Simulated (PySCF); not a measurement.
Saddle-point search of B4H10

- system: B4H10 (arachno-B4H10)
- method: B3LYP-D3(BJ)/def2-SVP saddle search from the GFN2-xTB point and Hessian, gas phase (PySCF 2.14.0)

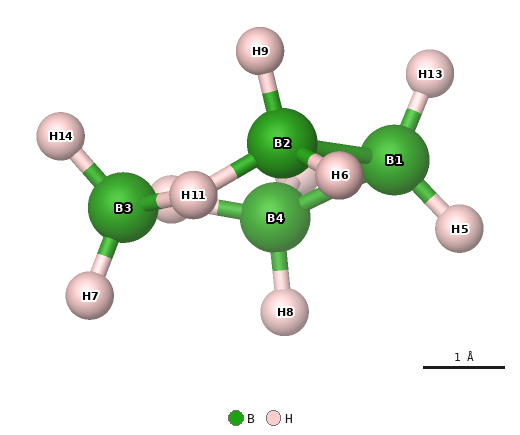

**Figure 1.** The structure as given in the input (ball-and-stick view, seen at a tilt; atoms are numbered from 1 in the order of the input). Bond lengths as drawn: B–B 1.79 Å and B–H 1.17 to 1.31 Å.

### Input file
```
{"job": {"xc": "B3LYP", "basis": "def2-SVP", "kind": "refine"}, "charge": 0, "multiplicity": 1}
B      0.474054     0.643683     1.486030
B     -0.844889    -0.162079     0.586701
B     -0.493751    -0.668976    -1.549602
B      0.967148     0.325862    -0.201431
H      1.293289     0.151457     2.166708
H     -0.944201    -0.902896     1.513590
H      0.012156    -1.637592    -1.985584
H      1.810550    -0.496551    -0.207171
H     -1.734376     0.598159     0.449910
H      1.352076     1.452449    -0.233443
H     -0.951994    -1.010554    -0.401265
H      0.388033     0.245218    -1.369865
H      0.014316     1.625680     1.934482
H     -1.342412    -0.163861    -2.189061
```

The first line tells a small driver script what to run in PySCF; the rest is the geometry in Å.

Run as:
```bash
OMP_NUM_THREADS=1 python <driver script> task.json out
```

### What the program printed
```
step      E/eV     max force
  0     -2864.20083   1.7312
  1     -2864.63363   0.5931
  2     -2864.81880   0.3962
  3     -2864.94994   0.2313
  4     -2864.96420   0.2892
  5     -2864.97488   0.2469
  6     -2864.99001   0.2970
  7     -2864.96287   0.4554
  8     -2864.93687   0.5649
  9     -2864.98034   0.2166
 10     -2864.97295   0.2890
 11     -2864.97871   0.1686
 12     -2864.96520   0.3352
 13     -2864.98198   0.1613
 14     -2864.98166   0.2190
 15     -2864.98344   0.0279
 16     -2864.98352   0.0217
 17     -2864.98221   0.1560
 18     -2864.98360   0.0054
```

### Trajectory as extended XYZ (Å, eV, eV/Å), 16 of the 19 frames kept, from step=0 to step=18
```
14
Properties=species:S:1:pos:R:3:forces:R:3 step=0 energy=-2864.20083
B     0.4741    0.6437    1.4860    0.0650   0.0960   0.1960
B    -0.8449   -0.1621    0.5867    0.2410   0.6180  -1.5900
B    -0.4938   -0.6690   -1.5496    0.1720   0.2360   0.5450
B     0.9671    0.3259   -0.2014   -0.8590  -1.4620  -0.3490
H     1.2933    0.1515    2.1667    0.7820  -0.3750   0.0870
H    -0.9442   -0.9029    1.5136    0.4600  -0.3250   0.6290
H     0.0122   -1.6376   -1.9856    0.4310  -0.5470   0.0940
H     1.8106   -0.4966   -0.2072    0.2350  -0.5400   0.0120
H    -1.7344    0.5982    0.4499   -0.3060   0.4420  -0.2390
H     1.3521    1.4524   -0.2334   -0.1450   0.7490   0.3640
H    -0.9520   -1.0106   -0.4013   -0.3180  -0.7940   0.5530
H     0.3880    0.2452   -1.3699    0.3720   0.8670  -0.3840
H     0.0143    1.6257    1.9345   -0.6970   0.4890   0.1840
H    -1.3424   -0.1639   -2.1891   -0.4330   0.5440  -0.1010
14
Properties=species:S:1:pos:R:3:forces:R:3 step=1 energy=-2864.63363
B     0.4740    0.6437    1.4945   -0.0850  -0.1150  -0.2050
B    -0.8385   -0.1313    0.5265    0.2220   0.1670  -0.5240
B    -0.4864   -0.6604   -1.5295    0.1590   0.1900   0.4630
B     0.9378    0.2725   -0.2138   -0.4110  -0.4140  -0.0860
H     1.3686    0.1715    2.1218    0.3240  -0.1600  -0.0920
H    -0.8839   -0.8257    1.5337    0.2890   0.0130   0.0820
H     0.0300   -1.6422   -1.9678    0.2420  -0.1890   0.2040
H     1.8059   -0.5415   -0.2211   -0.0350  -0.3460   0.0010
H    -1.7519    0.6240    0.4154   -0.0380   0.2340  -0.2540
H     1.3383    1.4266   -0.1545   -0.2110   0.1190   0.1850
H    -0.9816   -1.0710   -0.3786   -0.0820  -0.4590   0.2940
H     0.4037    0.3046   -1.4143    0.1180   0.5070  -0.1760
H    -0.0686    1.5888    1.9735   -0.3430   0.1230  -0.0060
H    -1.3475   -0.1594   -2.1857   -0.1480   0.3310   0.1140
14
Properties=species:S:1:pos:R:3:forces:R:3 step=2 energy=-2864.81880
B     0.4659    0.6568    1.4500    0.1100   0.1160  -0.0320
B    -0.8280   -0.1476    0.5026   -0.0380  -0.0180  -0.3880
B    -0.4751   -0.6298   -1.4844    0.0390   0.1350   0.2300
B     0.9203    0.2255   -0.2177   -0.2350  -0.2540  -0.1930
H     1.3789    0.2100    2.0805    0.1420  -0.0900  -0.0780
H    -0.8368   -0.8231    1.5292    0.1540   0.0280  -0.0320
H     0.0128   -1.6216   -1.9508    0.1720  -0.0350   0.1670
H     1.7926   -0.5917   -0.2174   -0.1050  -0.2070  -0.0100
H    -1.7537    0.6020    0.3956    0.0610   0.1330  -0.1950
H     1.3142    1.3885   -0.0839   -0.1880  -0.0230   0.1590
H    -0.9803   -1.1284   -0.3551    0.0260  -0.2570   0.2520
H     0.4343    0.3431   -1.4316    0.0840   0.3280   0.0020
H    -0.1135    1.5997    1.9055   -0.1720   0.0010  -0.0250
H    -1.3317   -0.0835   -2.1224   -0.0490   0.1420   0.1430
14
Properties=species:S:1:pos:R:3:forces:R:3 step=4 energy=-2864.96420
B     0.4694    0.5985    1.4397   -0.0500  -0.1660  -0.0270
B    -0.8163   -0.1061    0.4278   -0.2300  -0.1730  -0.0280
B    -0.4509   -0.6270   -1.4082    0.0360  -0.0720  -0.1090
B     0.8688    0.2259   -0.2603    0.1130   0.0760  -0.1480
H     1.3751    0.0744    2.0235    0.0490   0.0110  -0.0040
H    -0.8300   -0.6845    1.5227    0.1080   0.0630  -0.0660
H     0.1344   -1.5916   -1.8251   -0.0510   0.0330   0.0020
H     1.7327   -0.6006   -0.2922   -0.0170  -0.0280   0.0150
H    -1.6978    0.6865    0.2405    0.0450  -0.0570   0.0280
H     1.2376    1.3829   -0.0276   -0.0110  -0.0340   0.0150
H    -0.9476   -1.2034   -0.2744   -0.0380   0.0930   0.1670
H     0.3659    0.4831   -1.4373    0.0740   0.0530   0.1000
H    -0.0919    1.5285    1.9323   -0.0700   0.1650   0.0200
H    -1.3494   -0.1666   -2.0614    0.0420   0.0360   0.0350
14
Properties=species:S:1:pos:R:3:forces:R:3 step=5 energy=-2864.97488
B     0.4529    0.5958    1.4250   -0.0760  -0.1070   0.0230
B    -0.8337   -0.1229    0.4192    0.1560   0.1200   0.1490
B    -0.4447   -0.6169   -1.4014    0.0150  -0.0450  -0.0670
B     0.8808    0.2228   -0.2711   -0.0850   0.0190   0.0420
H     1.3563    0.0743    2.0155    0.0330   0.0200   0.0250
H    -0.7883   -0.6825    1.5280    0.0530   0.0920  -0.1020
H     0.1298   -1.5834   -1.8181   -0.0290  -0.0250  -0.0420
H     1.7281   -0.6198   -0.2962    0.0220  -0.0030   0.0010
H    -1.7169    0.6654    0.2465   -0.0290  -0.0230   0.0350
H     1.2560    1.3738   -0.0174   -0.0570  -0.0610  -0.0120
H    -0.9516   -1.2049   -0.2575   -0.0590  -0.1260  -0.0220
H     0.3742    0.5007   -1.4281    0.0730   0.0430  -0.0220
H    -0.1024    1.5432    1.9014   -0.0160   0.0700   0.0140
H    -1.3405   -0.1459   -2.0458   -0.0020   0.0250  -0.0230
14
Properties=species:S:1:pos:R:3:forces:R:3 step=6 energy=-2864.99001
B     0.4161    0.5690    1.4410   -0.0500  -0.1700   0.2090
B    -0.8203   -0.1018    0.4048   -0.1290  -0.2660  -0.0290
B    -0.4387   -0.6164   -1.4009    0.0180  -0.0670  -0.0080
B     0.8778    0.2350   -0.2758    0.0350  -0.0580  -0.0470
H     1.3227    0.0435    2.0246    0.0280   0.0530   0.0070
H    -0.7018   -0.6333    1.5378   -0.0080   0.1460  -0.0960
H     0.1186   -1.5902   -1.8203    0.0090  -0.0380  -0.0420
H     1.7189   -0.6179   -0.2895   -0.0210   0.0150   0.0200
H    -1.7394    0.6494    0.2560    0.0230   0.0190   0.0450
H     1.2642    1.3731   -0.0520    0.0190   0.1130  -0.0960
H    -0.9621   -1.2201   -0.2490    0.0350   0.1990   0.0580
H     0.3879    0.5030   -1.4363    0.0680   0.0460  -0.0410
H    -0.1162    1.5389    1.9042    0.0190   0.0140   0.0240
H    -1.3278   -0.1322   -2.0447   -0.0470  -0.0060  -0.0040
14
Properties=species:S:1:pos:R:3:forces:R:3 step=7 energy=-2864.96287
B     0.3954    0.5862    1.4605   -0.0260  -0.0280  -0.1730
B    -0.8050   -0.1356    0.4037   -0.3290   0.0750   0.0270
B    -0.4298   -0.5927   -1.4119   -0.1360   0.0120  -0.0980
B     0.8625    0.2039   -0.2676    0.2750   0.2380  -0.2740
H     1.2972    0.1008    2.0737    0.1330  -0.0470   0.0330
H    -0.6508   -0.6667    1.5252   -0.0510   0.0910   0.0690
H     0.0751   -1.5738   -1.8855    0.0100   0.0000   0.0250
H     1.6928   -0.6608   -0.2485   -0.0090   0.0180   0.0010
H    -1.7514    0.5934    0.2972    0.1090  -0.0080  -0.0020
H     1.2614    1.3433   -0.0725    0.0650   0.0810  -0.0130
H    -0.9257   -1.2269   -0.2535   -0.0830  -0.1450   0.0060
H     0.4419    0.4945   -1.4700    0.0790  -0.1030   0.3050
H    -0.1257    1.5959    1.8459   -0.0750  -0.0960   0.1150
H    -1.3378   -0.0617   -1.9968    0.0390  -0.0880  -0.0230
14
Properties=species:S:1:pos:R:3:forces:R:3 step=8 energy=-2864.93687
B     0.4004    0.5935    1.4462   -0.1490  -0.0970   0.0230
B    -0.8170   -0.1461    0.4006    0.2070  -0.2380   0.1440
B    -0.4620   -0.5948   -1.4159    0.0050  -0.1140  -0.0180
B     0.9142    0.2145   -0.2655   -0.1950  -0.3210   0.4220
H     1.3209    0.1572    2.0822   -0.0240  -0.0480  -0.0680
H    -0.6762   -0.6446    1.5486    0.0160   0.0880  -0.1050
H     0.0159   -1.5582   -1.9646    0.0040   0.0870   0.1640
H     1.7353   -0.6591   -0.2205   -0.0300   0.0150  -0.0630
H    -1.7495    0.5838    0.2680   -0.0570   0.0430   0.0470
H     1.2972    1.3586   -0.0953    0.0340   0.1360  -0.0160
H    -0.9093   -1.2897   -0.2533    0.0940   0.4840   0.0020
H     0.4782    0.4237   -1.4246   -0.0940   0.1660  -0.5150
H    -0.1855    1.5633    1.8501    0.0590  -0.0470   0.0050
H    -1.3625   -0.0022   -1.9560    0.1280  -0.1550  -0.0220
14
Properties=species:S:1:pos:R:3:forces:R:3 step=10 energy=-2864.97295
B     0.4704    0.6122    1.4139   -0.1250   0.0800  -0.0980
B    -0.8266   -0.1443    0.4090   -0.0230  -0.0590   0.2820
B    -0.4429   -0.6099   -1.3945   -0.0810  -0.0920  -0.1880
B     0.8580    0.2035   -0.2664    0.1740  -0.0380  -0.0860
H     1.3541    0.0903    2.0281    0.0730  -0.0120   0.0490
H    -0.7741   -0.6996    1.5150   -0.0010   0.0470  -0.0650
H     0.1303   -1.5744   -1.8296   -0.0690   0.0600  -0.0180
H     1.7179   -0.6295   -0.2955   -0.0010   0.0500   0.0240
H    -1.7104    0.6478    0.2542   -0.0210  -0.0210   0.0170
H     1.2130    1.3557    0.0297   -0.0050  -0.0750   0.0270
H    -0.9691   -1.2405   -0.2583   -0.0010   0.1030   0.0490
H     0.3861    0.5203   -1.4184    0.0810   0.0240  -0.0730
H    -0.0737    1.5864    1.8518   -0.0640  -0.0300   0.0630
H    -1.3330   -0.1181   -2.0390    0.0630  -0.0380   0.0170
14
Properties=species:S:1:pos:R:3:forces:R:3 step=11 energy=-2864.97871
B     0.4550    0.6095    1.4142    0.0520   0.0290   0.0370
B    -0.8285   -0.1355    0.4278    0.0150   0.0730  -0.0830
B    -0.4450   -0.6123   -1.4093   -0.0460   0.0670   0.0190
B     0.8759    0.2009   -0.2708   -0.0610   0.1260  -0.0130
H     1.3663    0.1086    2.0147   -0.0300   0.0180   0.0080
H    -0.7772   -0.6851    1.5337    0.0260  -0.0170  -0.0490
H     0.0978   -1.5863   -1.8506    0.0320  -0.0130  -0.0080
H     1.7385   -0.6263   -0.2861    0.0040  -0.0280   0.0070
H    -1.7209    0.6454    0.2583    0.0160  -0.0260   0.0330
H     1.2263    1.3546    0.0224    0.0090  -0.0320  -0.0130
H    -0.9469   -1.2129   -0.2542   -0.0750  -0.1480  -0.0300
H     0.4142    0.4951   -1.4468    0.0150  -0.0560   0.1200
H    -0.1175    1.5551    1.8822    0.0350   0.0110  -0.0240
H    -1.3381   -0.1109   -2.0356    0.0060  -0.0040  -0.0030
14
Properties=species:S:1:pos:R:3:forces:R:3 step=12 energy=-2864.96520
B     0.4403    0.6273    1.4246   -0.1020   0.0070   0.0440
B    -0.8114   -0.1457    0.4095   -0.1580  -0.1170   0.1740
B    -0.4609   -0.5930   -1.4136    0.0900  -0.1200  -0.0080
B     0.8809    0.1990   -0.2468    0.1210  -0.1610  -0.2680
H     1.3673    0.1804    2.0384   -0.0120  -0.0630   0.0220
H    -0.7125   -0.7033    1.5102   -0.0230  -0.0250   0.0550
H     0.0481   -1.5719   -1.8930    0.0340   0.0400   0.0340
H     1.7225   -0.6578   -0.2392   -0.0730   0.0430   0.0050
H    -1.7356    0.6047    0.3012    0.0140   0.0410  -0.0440
H     1.2740    1.3445   -0.0248   -0.0380   0.0630   0.0310
H    -0.9551   -1.2412   -0.2777    0.0860   0.1640   0.0710
H     0.4546    0.4447   -1.4363    0.0230   0.1160  -0.0760
H    -0.1724    1.5605    1.8672    0.0710   0.0030  -0.0300
H    -1.3399   -0.0482   -2.0198   -0.0330   0.0080  -0.0100
14
Properties=species:S:1:pos:R:3:forces:R:3 step=13 energy=-2864.98198
B     0.4451    0.6156    1.4185    0.0630  -0.0210  -0.0510
B    -0.8270   -0.1419    0.4241    0.0290  -0.0490  -0.1200
B    -0.4472   -0.6044   -1.4084   -0.0070   0.0100   0.0020
B     0.8749    0.2018   -0.2738   -0.0170   0.0210   0.1590
H     1.3498    0.1236    2.0324    0.0130  -0.0100   0.0070
H    -0.7414   -0.6988    1.5244    0.0120   0.0120   0.0190
H     0.0949   -1.5743   -1.8634   -0.0100  -0.0030   0.0040
H     1.7200   -0.6450   -0.2701    0.0140   0.0080  -0.0090
H    -1.7342    0.6240    0.2856   -0.0190   0.0180  -0.0150
H     1.2443    1.3506    0.0019   -0.0170  -0.0330   0.0030
H    -0.9555   -1.2291   -0.2611   -0.0050   0.0310   0.0380
H     0.4288    0.4896   -1.4407   -0.0270   0.0130  -0.0530
H    -0.1178    1.5766    1.8609   -0.0270   0.0140   0.0200
H    -1.3347   -0.0883   -2.0304   -0.0040  -0.0100  -0.0050
14
Properties=species:S:1:pos:R:3:forces:R:3 step=14 energy=-2864.98166
B     0.4518    0.6177    1.4152   -0.0790   0.0360   0.0260
B    -0.8254   -0.1474    0.4157    0.0330   0.0590   0.1450
B    -0.4493   -0.6010   -1.4102    0.0150  -0.0150   0.0090
B     0.8740    0.1985   -0.2614   -0.0340  -0.0320  -0.2140
H     1.3547    0.1300    2.0355    0.0110  -0.0140   0.0000
H    -0.7343   -0.6948    1.5241   -0.0270   0.0060  -0.0420
H     0.0910   -1.5724   -1.8633    0.0070  -0.0020  -0.0010
H     1.7207   -0.6469   -0.2690    0.0080   0.0050   0.0000
H    -1.7309    0.6234    0.2820    0.0070   0.0020  -0.0100
H     1.2442    1.3455    0.0084   -0.0010   0.0290   0.0350
H    -0.9593   -1.2293   -0.2611   -0.0020  -0.0420  -0.0220
H     0.4253    0.4922   -1.4399    0.0430  -0.0150   0.0780
H    -0.1245    1.5736    1.8577    0.0220  -0.0190  -0.0040
H    -1.3380   -0.0889   -2.0335   -0.0030   0.0030   0.0010
14
Properties=species:S:1:pos:R:3:forces:R:3 step=16 energy=-2864.98352
B     0.4516    0.6118    1.4164    0.0000   0.0040   0.0020
B    -0.8267   -0.1399    0.4182    0.0100  -0.0110  -0.0060
B    -0.4471   -0.6074   -1.4064   -0.0030  -0.0010  -0.0050
B     0.8724    0.2032   -0.2707   -0.0110   0.0050  -0.0180
H     1.3549    0.1126    2.0279    0.0010   0.0010   0.0020
H    -0.7479   -0.6896    1.5237    0.0040   0.0050  -0.0060
H     0.1001   -1.5783   -1.8527   -0.0020   0.0010   0.0000
H     1.7264   -0.6346   -0.2777    0.0020   0.0000   0.0010
H    -1.7275    0.6344    0.2744   -0.0020   0.0000  -0.0010
H     1.2338    1.3520    0.0134   -0.0030  -0.0050   0.0050
H    -0.9628   -1.2277   -0.2571   -0.0040   0.0060   0.0080
H     0.4209    0.4962   -1.4412    0.0100  -0.0060   0.0170
H    -0.1131    1.5691    1.8678   -0.0030   0.0000   0.0020
H    -1.3353   -0.1017   -2.0360   -0.0010   0.0000   0.0000
14
Properties=species:S:1:pos:R:3:forces:R:3 step=17 energy=-2864.98221
B     0.4461    0.6036    1.4160    0.0170   0.0110  -0.0080
B    -0.8238   -0.1406    0.4107   -0.0550   0.0010   0.0290
B    -0.4459   -0.6064   -1.4051   -0.0090  -0.0170  -0.0150
B     0.8675    0.2008   -0.2787    0.0850   0.0660   0.1130
H     1.3500    0.1069    2.0292   -0.0130  -0.0060  -0.0010
H    -0.7251   -0.6675    1.5298   -0.0100  -0.0040  -0.0290
H     0.1054   -1.5741   -1.8517   -0.0060  -0.0120   0.0000
H     1.7213   -0.6383   -0.2834   -0.0040   0.0180   0.0010
H    -1.7272    0.6323    0.2702    0.0130  -0.0080   0.0100
H     1.2294    1.3466    0.0289   -0.0150  -0.0480  -0.0520
H    -0.9699   -1.2309   -0.2502   -0.0140  -0.0250  -0.0010
H     0.4230    0.5067   -1.4387    0.0010   0.0190  -0.0780
H    -0.1144    1.5674    1.8591    0.0050  -0.0040   0.0200
H    -1.3364   -0.1063   -2.0362    0.0050   0.0080   0.0100
14
Properties=species:S:1:pos:R:3:forces:R:3 step=18 energy=-2864.98360
B     0.4510    0.6113    1.4159    0.0020   0.0030   0.0000
B    -0.8261   -0.1408    0.4167   -0.0020  -0.0020  -0.0030
B    -0.4471   -0.6070   -1.4060   -0.0030   0.0000  -0.0030
B     0.8716    0.2025   -0.2719    0.0020   0.0030  -0.0040
H     1.3538    0.1124    2.0283    0.0010   0.0010   0.0020
H    -0.7432   -0.6869    1.5237    0.0010  -0.0010  -0.0020
H     0.0992   -1.5778   -1.8527    0.0000  -0.0020  -0.0020
H     1.7265   -0.6347   -0.2779    0.0010   0.0020   0.0020
H    -1.7274    0.6333    0.2743    0.0010   0.0000   0.0010
H     1.2316    1.3509    0.0163   -0.0010  -0.0040   0.0010
H    -0.9649   -1.2287   -0.2558   -0.0030   0.0000   0.0040
H     0.4237    0.4966   -1.4415    0.0050   0.0000   0.0020
H    -0.1137    1.5692    1.8658   -0.0020   0.0000   0.0040
H    -1.3352   -0.1005   -2.0350   -0.0010   0.0010  -0.0020
```

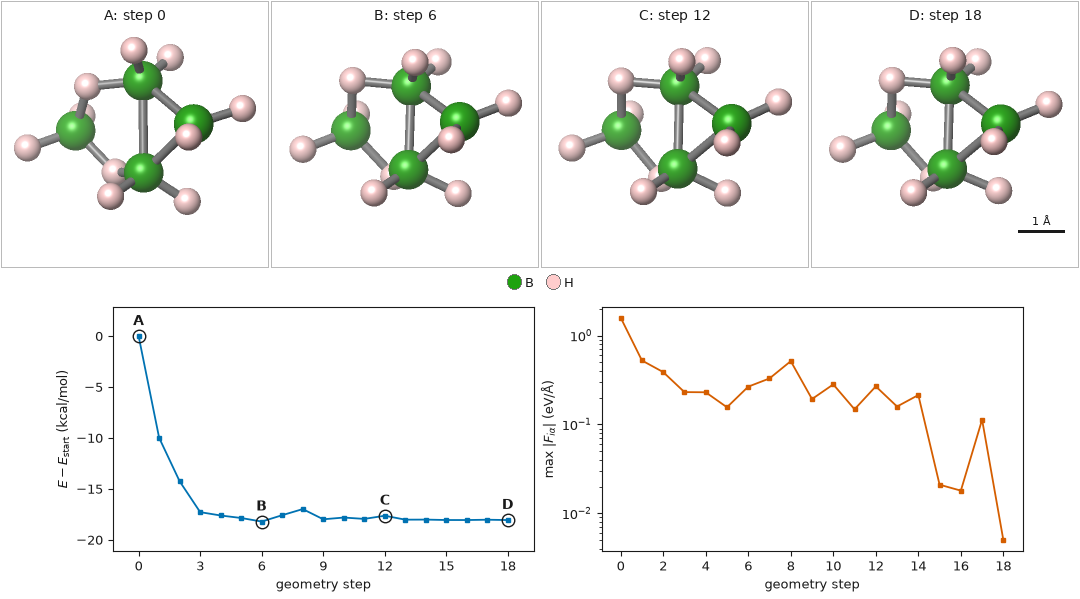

**Figure 2.** Frames of the saddle-point search (ball-and-stick view, seen at a tilt) above the curves, on which the letters mark them (steps are counted from 0).

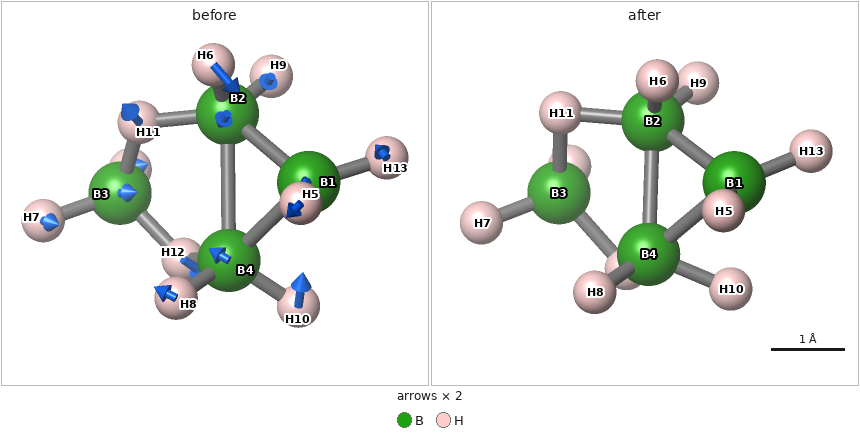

**Figure 3.** Before (left) and after (right) the saddle-point search, at one scale (ball-and-stick view, seen at a tilt). The blue arrows give the displacements, magnified 2 times. Over 18 geometry steps the energy falls by 18.1 kcal/mol. Largest force component: 1.6 eV/Å at the start, 0.005 eV/Å at the end. The largest moves after the best rigid fit, 0.30 Å, are those of H6 and H10. Largest moves by element: H 0.30 Å, B 0.17 Å. Among the contacts that change: B2–B4 2.035 → 1.864 Å, B3–H11 1.283 → 1.406 Å, B2–H6 1.191 → 1.237 Å, B1–H13 1.173 → 1.200 Å. Among the angles that change: B3–H12–B4 118.3° → 90.8°, H11–B3–H12 108.1° → 126.6°, B1–B2–H6 87.2° → 68.8°. (Atoms are counted from 1 in the order of the input.)

### Summary

```csv
quantity,value
outcome,converged
total energy,−105.286206 hartree
hardware,"1 CPU thread, shared host"
wall time,2.4 min
peak memory,0.52 GiB
```

Hardware used: one thread of Intel Xeon Platinum 8259CL. The machine was shared with other jobs.
